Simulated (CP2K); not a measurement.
# B3LYP/6-31G(d) (spherical functions) run of C3H2F4 (2,3,3,3-tetrafluoropropene)

What is the energy change on altering one bond length of C3H2F4 (2,3,3,3-tetrafluoropropene) at B3LYP/6-31G* (spherical functions)? 

The results are computed with CP2K 2026.2.

4 further runs of the same task are left out: 4 set aside as unsound or not needed. Runs told in other sessions of the task aren't counted.

## 1. The structure to begin with

The species is C3H2F4 (9 atoms), meant as a singlet with charge 0. As SMILES, `C=C(F)C(F)(F)F`. The shape is that of a PBE0-D4/def2-TZVP optimisation.

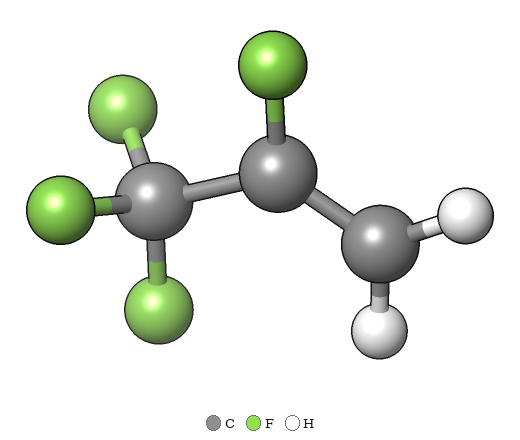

Viewed from a chosen angle; carbon grey, fluorine green, hydrogen white.

## 2. The energy at B3LYP/6-31G(d) (spherical functions)

gas.inp reads:

```
&GLOBAL
 PROJECT_NAME gas
 RUN_TYPE ENERGY
 PRINT_LEVEL MEDIUM
&END GLOBAL
&FORCE_EVAL
 METHOD Quickstep
 &DFT
  BASIS_SET_FILE_NAME ./6_31gs.basis
  POTENTIAL_FILE_NAME POTENTIAL
  CHARGE 0
  MULTIPLICITY 1
  &QS
   METHOD GAPW
   EPS_DEFAULT 1.0E-10
  &END QS
  &MGRID
   CUTOFF 280
   REL_CUTOFF 50
   NGRIDS 4
  &END MGRID
  &POISSON
   PERIODIC NONE
   POISSON_SOLVER MULTIPOLE
  &END POISSON
  &SCF
   SCF_GUESS ATOMIC
   EPS_SCF 1.0E-06
   MAX_SCF 30
   &OT ON
    MINIMIZER DIIS
    PRECONDITIONER FULL_ALL
   &END OT
   &OUTER_SCF
    EPS_SCF 1.0E-06
    MAX_SCF 10
   &END OUTER_SCF
  &END SCF
  &XC
   &XC_FUNCTIONAL
    &HYB_GGA_XC_B3LYP
    &END HYB_GGA_XC_B3LYP
   &END XC_FUNCTIONAL
   &HF
    FRACTION 0.2
    &SCREENING
     EPS_SCHWARZ 1.0E-10
     SCREEN_ON_INITIAL_P F
    &END SCREENING
    &INTERACTION_POTENTIAL
     POTENTIAL_TYPE COULOMB
    &END INTERACTION_POTENTIAL
    &MEMORY
     MAX_MEMORY 1050
    &END MEMORY
   &END HF
  &END XC
  &PRINT
   &MOMENTS
    PERIODIC F
    REFERENCE COM
    MAX_MOMENT 1
   &END MOMENTS
   &MO_CUBES
    NLUMO 1
    NHOMO -1
    WRITE_CUBE F
   &END MO_CUBES
   &LOWDIN ON
   &END LOWDIN
   &HIRSHFELD OFF
   &END HIRSHFELD
   &MO_MOLDEN ON
    NDIGITS 8
    NLUMO 1
   &END MO_MOLDEN
  &END PRINT
 &END DFT
 &SUBSYS
  &CELL
   ABC [angstrom] 9.1 10.7 10.4
   PERIODIC NONE
  &END CELL
  &COORD
   UNIT bohr
   C      0.2670183    -1.7805000     2.0288100
   C     -0.0655735    -0.9934290    -0.3055687
   F     -0.4267002    -2.5569884    -2.2412152
   C     -0.0954312     1.7183280    -1.1625595
   F     -2.3033872     2.2994187    -2.2378137
   F      0.2707978     3.2875565     0.7702524
   F      1.7113360     2.1429494    -2.8720058
   H      0.2571917    -3.7783184     2.4604234
   H      0.5521780    -0.4265112     3.5277407
  &END COORD
  &TOPOLOGY
   &CENTER_COORDINATES
   &END CENTER_COORDINATES
  &END TOPOLOGY
  &KIND C
   BASIS_SET 6-31Gs
   POTENTIAL ALL
   LEBEDEV_GRID 194
   RADIAL_GRID 100
  &END KIND
  &KIND F
   BASIS_SET 6-31Gs
   POTENTIAL ALL
   LEBEDEV_GRID 194
   RADIAL_GRID 100
  &END KIND
  &KIND H
   BASIS_SET 6-31Gs
   POTENTIAL ALL
   LEBEDEV_GRID 194
   RADIAL_GRID 100
  &END KIND
 &END SUBSYS
&END FORCE_EVAL
```

Run with:

```sh
$ OMP_NUM_THREADS=1 cp2k.psmp -i gas.inp -o gas.out
```

Output:

```text
CP2K| version string:                                       CP2K version 2026.2
[...]
 GLOBAL| Method name                                                        CP2K
[...]
 GLOBAL| Run type                                                         ENERGY
[...]
 DFT| Spin restricted Kohn-Sham (RKS) calculation                            RKS
 DFT| Multiplicity                                                             1
[...]
 DFT| Charge                                                                   0
[...]
 FUNCTIONAL| HYB_GGA_XC_B3LYP:
[...]
 QS| Method:                                                                GAPW
[...]
 QS| Density cutoff [a.u.]:                                                140.0
[...]
 QS| Relative density cutoff [a.u.]:                                        25.0
[...]
                             - Atoms:                                          9
[...]
                             - Spherical basis functions:                    102
[...]
 Number of electrons:                                                         56
[...]
     1 OT DIIS     0.15E+00    5.1     0.34285632      -488.4875572485 -4.88E+02
[...]
    20 OT DIIS     0.15E+00    1.6     0.00000086      -514.8471521803 -4.49E-08
  *** SCF run converged in    20 steps ***
[...]
  Overlap energy of the core charge distribution:               0.00000920009990
  Self energy of the core charge distribution:               -508.41274651408520
  Core Hamiltonian energy:                                    -39.37615057335307
  Hartree energy:                                             115.31382161101440
  Exchange-correlation energy:                                -16.77987439037929
  Hartree-Fock Exchange energy:                               -11.31557482892794
[...]
                     Mulliken Population Analysis
 #  Atom  Element  Kind  Atomic population                           Net charge
       1     C        1          6.420381                             -0.420381
       2     C        1          5.670049                              0.329951
       3     F        2          9.291723                             -0.291723
       4     C        1          5.139606                              0.860394
       5     F        2          9.279836                             -0.279836
       6     F        2          9.279745                             -0.279745
       7     F        2          9.279877                             -0.279877
       8     H        3          0.823481                              0.176519
       9     H        3          0.815302                              0.184698
 # Total charge                             56.000000                 -0.000000
[...]
  Dipole moment [Debye]
    X=  0.2116604E+00 Y= -0.8490139E+00 Z=  0.1567038E+01  Total=      1.7947793
[...]
 HOMO - LUMO gap [eV] :    7.504476
 ENERGY| Total FORCE_EVAL ( QS ) energy [hartree]           -514.847152180266448
[...]
```

Run time: 2.2 min. Hardware: 1 thread of Arm Neoverse V1, shared host; peak memory 0.62 GiB.

## 3. The distorted shape at the same level

molecule.xyz reads:

```xyz
9

C      0.146039    -1.372654     1.209635
C     -0.029961    -0.956154    -0.025665
F     -0.221061    -1.783554    -1.049965
C     -0.050500     0.909300    -0.615200
F     -1.218900     1.216800    -1.184200
F      0.143300     1.739700     0.407600
F      0.905600     1.134000    -1.519800
H      0.140839    -2.429854     1.438035
H      0.296939    -0.656154     2.002835
```

job.inp reads:

```
&GLOBAL
   PROJECT_NAME job
   RUN_TYPE ENERGY
   PRINT_LEVEL MEDIUM
&END

&FORCE_EVAL
   METHOD QUICKSTEP
   &DFT
      BASIS_SET_FILE_NAME ./6_31gs.basis
      POTENTIAL_FILE_NAME POTENTIAL
      &QS
         METHOD GAPW
         EPS_DEFAULT 1.0E-10
      &END
      ! real-space grids
      &MGRID
         CUTOFF 280
         REL_CUTOFF 50
         NGRIDS 4
      &END
      ! cluster boundary conditions
      &POISSON
         PERIODIC NONE
         POISSON_SOLVER MULTIPOLE
      &END
      &SCF
         SCF_GUESS ATOMIC
         EPS_SCF 1.0E-07
         MAX_SCF 150
         ADDED_MOS 10
         &DIAGONALIZATION
            ALGORITHM STANDARD
         &END
         &MIXING
            METHOD DIRECT_P_MIXING
            ALPHA 0.4
         &END
      &END
      ! exchange and correlation
      &XC
         &XC_FUNCTIONAL
            &HYB_GGA_XC_B3LYP
            &END
         &END
         &HF
            FRACTION 0.2
            &SCREENING
               EPS_SCHWARZ 1.0E-10
            &END
            &MEMORY
               MAX_MEMORY 1050
            &END
         &END
      &END
      &PRINT
         &MOMENTS
            PERIODIC F
            REFERENCE COM
            MAX_MOMENT 1
         &END
         &MO ON
            ENERGIES T
            OCCUPATION_NUMBERS T
            NDIGITS 6
            &EACH
               QS_SCF 0
            &END
            ADD_LAST NUMERIC
         &END
         &LOWDIN ON
         &END
         &HIRSHFELD OFF
         &END
         &MO_MOLDEN ON
            NDIGITS 8
         &END
      &END
   &END
   &SUBSYS
      ! box in angstrom
      &CELL
         ABC 9.1 11.2 10.5
         PERIODIC NONE
      &END
      &TOPOLOGY
         COORD_FILE_NAME molecule.xyz
         COORD_FILE_FORMAT XYZ
         &CENTER_COORDINATES
         &END
      &END
      &KIND C
         BASIS_SET 6-31Gs
         POTENTIAL ALL
         LEBEDEV_GRID 194
         RADIAL_GRID 100
      &END
      &KIND F
         BASIS_SET 6-31Gs
         POTENTIAL ALL
         LEBEDEV_GRID 194
         RADIAL_GRID 100
      &END
      &KIND H
         BASIS_SET 6-31Gs
         POTENTIAL ALL
         LEBEDEV_GRID 194
         RADIAL_GRID 100
      &END
   &END
&END
```

Run with:

```sh
$ OMP_NUM_THREADS=1 cp2k.psmp job.inp > job.out
```

Output, cut to the lines that bear on the results:

```text
CP2K| version string:                                       CP2K version 2026.2
[...]
 GLOBAL| Method name                                                        CP2K
[...]
 GLOBAL| Run type                                                         ENERGY
[...]
 DFT| Spin restricted Kohn-Sham (RKS) calculation                            RKS
 DFT| Multiplicity                                                             1
[...]
 DFT| Charge                                                                   0
[...]
 FUNCTIONAL| HYB_GGA_XC_B3LYP:
[...]
 QS| Method:                                                                GAPW
[...]
 QS| Density cutoff [a.u.]:                                                140.0
[...]
 QS| Relative density cutoff [a.u.]:                                        25.0
[...]
                             - Atoms:                                          9
[...]
                             - Spherical basis functions:                    102
[...]
 Number of electrons:                                                         56
[...]
     1 P_Mix/Diag. 0.40E+00    4.9     0.53663286      -515.7780281166 -5.16E+02
[...]
    14 DIIS/Diag.  0.25E-06    1.6     0.00000009      -514.7941987886 -1.71E-12
  *** SCF run converged in    14 steps ***
[...]
  Overlap energy of the core charge distribution:               0.00000909688210
  Self energy of the core charge distribution:               -508.41274651408520
  Core Hamiltonian energy:                                    -39.81761655083082
  Hartree energy:                                             115.76502076461490
  Exchange-correlation energy:                                -16.68015411018101
  Hartree-Fock Exchange energy:                               -11.28012702947986
[...]
                     Mulliken Population Analysis
 #  Atom  Element  Kind  Atomic population                           Net charge
       1     C        1          6.412959                             -0.412959
       2     C        1          5.683760                              0.316240
       3     F        2          9.273438                             -0.273438
       4     C        1          5.197326                              0.802674
[...]
  Dipole moment [Debye]
    X=  0.1827060E+00 Y= -0.6877022E+00 Z=  0.1341730E+01  Total=      1.5187347
 ENERGY| Total FORCE_EVAL ( QS ) energy [hartree]           -514.794198788554809
[...]
```

Run time: 27 s. Hardware: 1 thread of Arm Neoverse V1, shared host; peak memory 0.66 GiB.

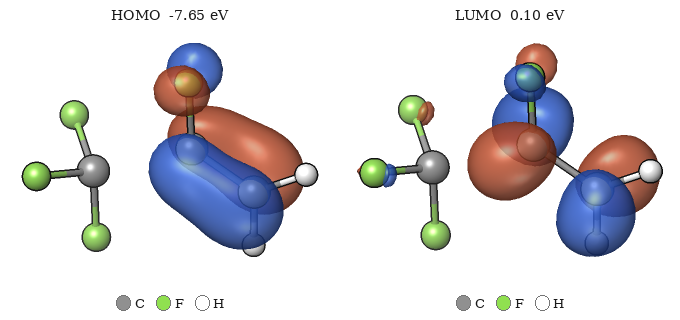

Frontier orbitals of this run, surfaces at ±0.2 Å^-3/2.

## 4. Outcome

At B3LYP/6-31G* (spherical functions):

```
                                                         quantity          value
                                        first shape: total energy  -514.84715 Eh
                                       first shape: dipole moment         1.79 D
                                         first shape: HOMO energy       -7.85 eV
                                         first shape: LUMO energy       -0.35 eV
                                       first shape: HOMO–LUMO gap        7.50 eV
                                    distorted shape: total energy  -514.79420 Eh
                                   distorted shape: dipole moment         1.52 D
                                     distorted shape: HOMO energy       -7.65 eV
                                     distorted shape: LUMO energy        0.10 eV
                                   distorted shape: HOMO–LUMO gap        7.75 eV
energy change with the C2–C4 bond stretched from 1.505 to 1.956 Å       1.441 eV
```

**Reading.** With the C2–C4 bond stretched from 1.505 to 1.956 Å the energy rises by 1.44 eV (139 kJ/mol). The first shape isn't relaxed at this level, so the change isn't measured from a minimum.
